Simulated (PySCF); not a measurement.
## Two runs on C₅H₁₁B₂N

System: C₅H₁₁B₂N.
Method of run A: GIAO PBE0/6-311G** NMR shielding, non-relativistic, gas phase (PySCF 2.14.0).

The geometry comes from this level: GFN2-xTB. Text and figures count atoms from 1; the logs count them from 0 in places.

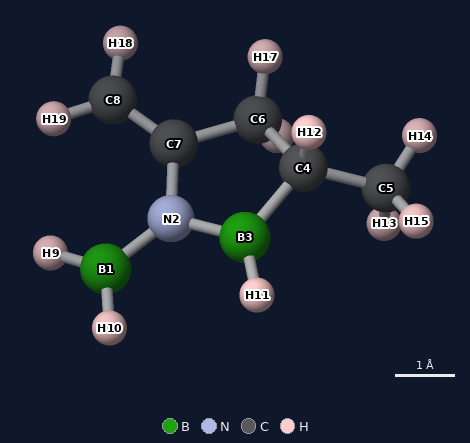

Figure 1. The input geometry (ball-and-stick view, seen at a tilt; atoms are numbered from 1 in the order of the input).

## Input file, run A
```
{"job": {"kind": "nmr", "xc": "PBE0", "basis": "6-311G**", "pop": false}, "charge": 0, "multiplicity": 1}
B     -2.445538    -1.088954    -0.229827
N     -1.181948    -0.501232     0.006906
B     -0.031658    -1.184918     0.488115
C      1.200326    -0.182993     0.462519
C      2.537668    -0.711249    -0.056608
C      0.647483     0.982349    -0.378735
C     -0.850006     0.843228    -0.305044
C     -1.713221     1.837705    -0.447191
H     -3.287904    -0.501184    -0.789451
H     -2.611624    -2.191659     0.121104
H     -0.054757    -2.294091     0.843157
H      1.367421     0.180602     1.485220
H      2.430654    -1.094149    -1.069778
H      3.289839     0.076570    -0.066312
H      2.895640    -1.520359     0.575692
H      0.963675     0.862758    -1.419527
H      0.978829     1.963637    -0.040181
H     -1.369652     2.833016    -0.665860
H     -2.775032     1.700175    -0.360252
```

The first line tells a small driver script what to run in PySCF; the rest is the geometry in Å.

Command:
```bash
OMP_NUM_THREADS=1 python <driver script> task.json out
```

Hardware: 1 CPU thread, shared host.

## Output (run A)
```
coarse grid: 15488 points
cycle   1  E = -301.2902222374  dE =  9.762e-01  |g| = 4.499e-01  |ddm| = 3.342e+00
cycle   2  E = -301.2860008453  dE =  4.221e-03  |g| = 4.852e-01  |ddm| = 7.387e-01
cycle   3  E = -301.3439439139  dE = -5.794e-02  |g| = 6.536e-02  |ddm| = 3.700e-01
cycle   4  E = -301.3446358051  dE = -6.919e-04  |g| = 4.111e-02  |ddm| = 8.160e-02
cycle   5  E = -301.3450407260  dE = -4.049e-04  |g| = 1.197e-02  |ddm| = 3.662e-02
cycle   6  E = -301.3450726960  dE = -3.197e-05  |g| = 2.665e-03  |ddm| = 8.880e-03
cycle   7  E = -301.3450739936  dE = -1.298e-06  |g| = 7.709e-04  |ddm| = 2.002e-03
final grid: 148544 points
cycle   8  E = -301.3327728986  dE = -6.098e-05  |g| = 8.455e-03  |ddm| = 4.119e-02
cycle   9  E = -301.3327670357  dE =  5.863e-06  |g| = 9.762e-03  |ddm| = 1.530e-02
cycle  10  E = -301.3327908745  dE = -2.384e-05  |g| = 1.699e-03  |ddm| = 8.304e-03
cycle  11  E = -301.3327914976  dE = -6.231e-07  |g| = 4.527e-04  |ddm| = 1.318e-03
cycle  12  E = -301.3327915457  dE = -4.813e-08  |g| = 1.112e-04  |ddm| = 3.938e-04
cycle  13  E = -301.3327915491  dE = -3.364e-09  |g| = 2.394e-05  |ddm| = 1.155e-04
cycle  14  E = -301.3327915492  dE = -1.206e-10  |g| = 8.371e-06  |ddm| = 2.422e-05
converged SCF energy = -301.3327915492

GIAO shielding tensors (ppm)
atom      isotropic    diamagn.    paramagn.     s11        s22        s33       span
  0 B       55.330     196.540    -141.210      7.019     37.560    121.410    114.391
  1 N       40.101     308.934    -268.833   -103.985      8.608    215.679    319.664
  2 B       44.337     196.812    -152.475     -7.776     44.524     96.263    104.039
  3 C      157.103     247.736     -90.633    148.631    152.635    170.043     21.412
  4 C      172.617     243.523     -70.906    156.306    170.963    190.581     34.275
  5 C      145.488     247.263    -101.775    117.833    145.686    172.946     55.112
  6 C       25.294     255.744    -230.450    -83.174     53.217    105.840    189.014
  7 C       93.367     252.632    -159.264      0.971    109.932    169.199    168.228
  8 H       25.806      31.800      -5.994     22.860     25.958     28.599      5.740
  9 H       26.273      30.920      -4.647     24.275     26.288     28.257      3.982
 10 H       25.957      32.256      -6.300     23.194     25.978     28.699      5.504
 11 H       30.308      31.820      -1.512     25.640     30.071     35.213      9.574
 12 H       31.223      29.679       1.544     27.646     29.464     36.559      8.913
 13 H       30.767      29.183       1.585     26.348     29.133     36.820     10.472
 14 H       30.503      28.922       1.581     26.082     28.035     37.392     11.310
 15 H       29.712      32.129      -2.418     25.171     30.657     33.307      8.136
 16 H       29.050      32.358      -3.308     24.940     29.148     33.062      8.123
 17 H       27.311      31.316      -4.005     25.154     25.667     31.112      5.958
 18 H       26.896      31.879      -4.983     24.049     25.680     30.958      6.909
```

For run B the input was changed thus:
```diff
-"basis": "6-311G**"
+"basis": "pcSseg-1"
```

Predict how the results change.

The total energy of run B is 67.9 kcal/mol higher, which measures the change of basis and not a stability. The HOMO goes from −6.81 to −6.88 eV. The LUMO goes from −1.19 to −1.24 eV. Of all shieldings, the largest change is that of C7 and C8, by −5.1 ppm. The number of SCF iterations is the same. The basis functions go from 210 to 191.

## Output (run B)
```
coarse grid: 15488 points
cycle   1  E = -301.1272872857  dE =  9.708e-01  |g| = 4.362e-01  |ddm| = 3.819e+00
cycle   2  E = -301.1235907665  dE =  3.697e-03  |g| = 4.694e-01  |ddm| = 7.723e-01
cycle   3  E = -301.1783786023  dE = -5.479e-02  |g| = 6.559e-02  |ddm| = 3.978e-01
cycle   4  E = -301.1791669975  dE = -7.884e-04  |g| = 3.752e-02  |ddm| = 9.112e-02
cycle   5  E = -301.1795064912  dE = -3.395e-04  |g| = 1.069e-02  |ddm| = 3.968e-02
cycle   6  E = -301.1795314975  dE = -2.501e-05  |g| = 2.608e-03  |ddm| = 9.044e-03
cycle   7  E = -301.1795327814  dE = -1.284e-06  |g| = 6.818e-04  |ddm| = 2.204e-03
final grid: 148544 points
cycle   8  E = -301.2245041992  dE = -5.625e-05  |g| = 8.676e-03  |ddm| = 3.874e-02
cycle   9  E = -301.2244963273  dE =  7.872e-06  |g| = 1.049e-02  |ddm| = 1.814e-02
cycle  10  E = -301.2245237908  dE = -2.746e-05  |g| = 1.796e-03  |ddm| = 1.015e-02
cycle  11  E = -301.2245245131  dE = -7.224e-07  |g| = 3.595e-04  |ddm| = 1.511e-03
cycle  12  E = -301.2245245449  dE = -3.177e-08  |g| = 9.717e-05  |ddm| = 4.029e-04
cycle  13  E = -301.2245245474  dE = -2.451e-09  |g| = 2.588e-05  |ddm| = 1.136e-04
cycle  14  E = -301.2245245475  dE = -1.406e-10  |g| = 7.905e-06  |ddm| = 2.603e-05
converged SCF energy = -301.2245245475

GIAO shielding tensors (ppm)
atom      isotropic    diamagn.    paramagn.     s11        s22        s33       span
  0 B       50.686     195.333    -144.647      1.441     32.128    118.490    117.049
  1 N       35.355     324.671    -289.316   -111.107      3.088    214.084    325.191
  2 B       39.422     193.944    -154.522    -14.074     39.435     92.904    106.979
  3 C      154.448     253.778     -99.330    145.598    150.253    167.494     21.896
  4 C      169.016     244.537     -75.521    152.712    167.584    186.751     34.039
  5 C      141.935     250.994    -109.059    113.732    142.521    169.553     55.821
  6 C       20.183     256.746    -236.563    -90.417     47.823    103.142    193.558
  7 C       88.252     253.325    -165.072     -5.600    104.245    166.112    171.712
  8 H       25.665      31.249      -5.584     22.834     25.733     28.427      5.593
  9 H       26.124      30.501      -4.377     24.200     26.035     28.135      3.935
 10 H       25.811      31.750      -5.939     23.269     25.691     28.472      5.204
 11 H       30.110      32.603      -2.494     25.351     29.759     35.219      9.868
 12 H       30.909      29.686       1.223     27.165     29.138     36.425      9.260
 13 H       30.401      28.599       1.802     25.819     28.682     36.700     10.881
 14 H       30.147      28.307       1.841     25.594     27.540     37.308     11.714
 15 H       29.444      32.402      -2.959     24.871     30.155     33.304      8.433
 16 H       28.785      32.641      -3.856     24.582     28.740     33.033      8.450
 17 H       26.877      30.973      -4.097     24.639     25.213     30.777      6.139
 18 H       26.464      31.550      -5.087     23.442     25.138     30.811      7.369
```

## The two runs side by side

| quantity | run A | run B |
| --- | --- | --- |
| outcome | converged | converged |
| total energy (hartree) | −301.332792 | −301.224525 |
| HOMO (eV) | −6.81 | −6.88 |
| LUMO (eV) | −1.19 | −1.24 |
| dipole moment (D) | 1.28 | 1.27 |
| shielding of B1 (ppm) | 55.3 | 50.7 |
| shielding of N2 (ppm) | 40.1 | 35.4 |
| shielding of B3 (ppm) | 44.3 | 39.4 |
| shielding of C5 (ppm) | 172.6 | 169.0 |
| shielding of C6 (ppm) | 145.5 | 141.9 |
| shielding of C7 (ppm) | 25.3 | 20.2 |
| shielding of C8 (ppm) | 93.4 | 88.3 |
| SCF iterations | 14 | 14 |
| basis functions | 210 | 191 |
| wall time (shared host) | 30 s | 26 s |

Hardware for the timed runs behind this: one thread of AMD EPYC 7B13. The machines were shared with other jobs.
